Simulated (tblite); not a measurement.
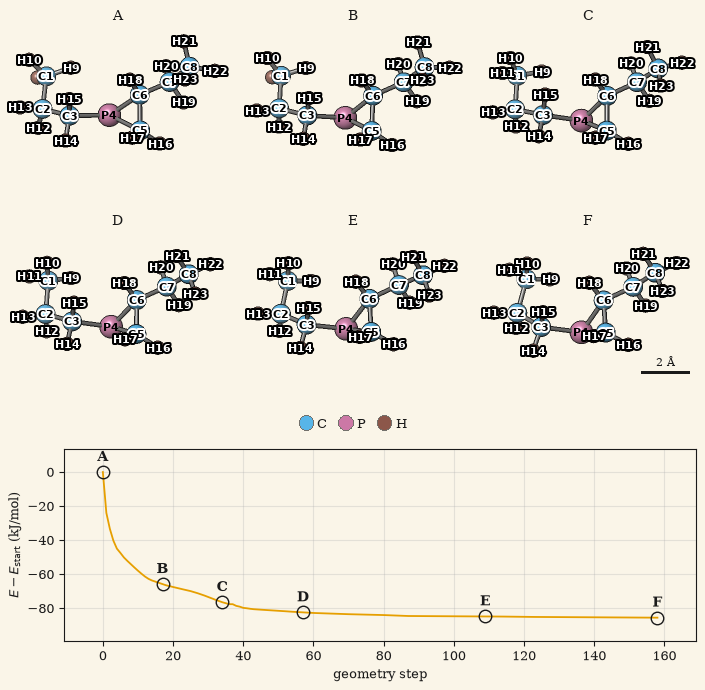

Frames of a relaxation of C₇H₁₅P, marked on the history of the run. A ball-and-stick model, seen at a tilt.

Method: GFN2-xTB geometry optimisation, gas phase (tblite). 

> Describe the path.

H10 moves most after the best rigid fit: 1.27 Å. Largest moves by element: H 1.27 Å, P 0.52 Å, C 0.46 Å. Some distances before and after: C1–H10 1.138 → 1.088 Å, C1–H11 1.129 → 1.087 Å, P4–C5 1.885 → 1.844 Å, C3–H14 1.124 → 1.095 Å. Among the angles between lasting bonds that change: C3–P4–C6 113.1° → 100.0°, C3–P4–C5 109.7° → 98.9°, C6–C5–H17 113.0° → 118.7°. Among other motions, torsion angles change about C1–C2 by about 45°, C3–P4 by about 30°, C6–C7 by about 30°. After 158 geometry steps the energy has fallen by 85.5 kJ/mol. From step 0 to 17: H17 moves most (0.32 Å), energy −65.8 kJ/mol. From step 17 to 34: H10 moves most (0.41 Å), energy −10.6 kJ/mol. From step 34 to 57: H10 moves most (0.28 Å), energy −6.00 kJ/mol. From step 57 to 109: H10 moves most (0.27 Å), energy −2.35 kJ/mol. From step 109 to 158: H11 moves most (0.30 Å), energy −0.74 kJ/mol.

```
step  E − E(0), kJ/mol
   0              0.00
   1            -24.00
   2            -33.34
   3            -40.26
   4            -44.96
   5            -47.47
   6            -50.13
   7            -52.19
   8            -54.15
   9            -56.04
  10            -57.91
  18            -66.47
  26            -70.48
  33            -75.68
  41            -79.96
  49            -81.31
  57            -82.39
  65            -83.10
  72            -83.53
  80            -83.95
  88            -84.53
  96            -84.61
 103            -84.66
 111            -84.78
 119            -84.99
 127            -85.11
 135            -85.18
 142            -85.25
 150            -85.42
 158            -85.48
```

Timing: the GFN2-xTB geometry optimisation behind this (23 atoms in its input) took 1.4 s of wall time on one thread of Arm Neoverse V1, with a peak memory of 0.18 GiB. The host was shared with other jobs, which can slow a run.
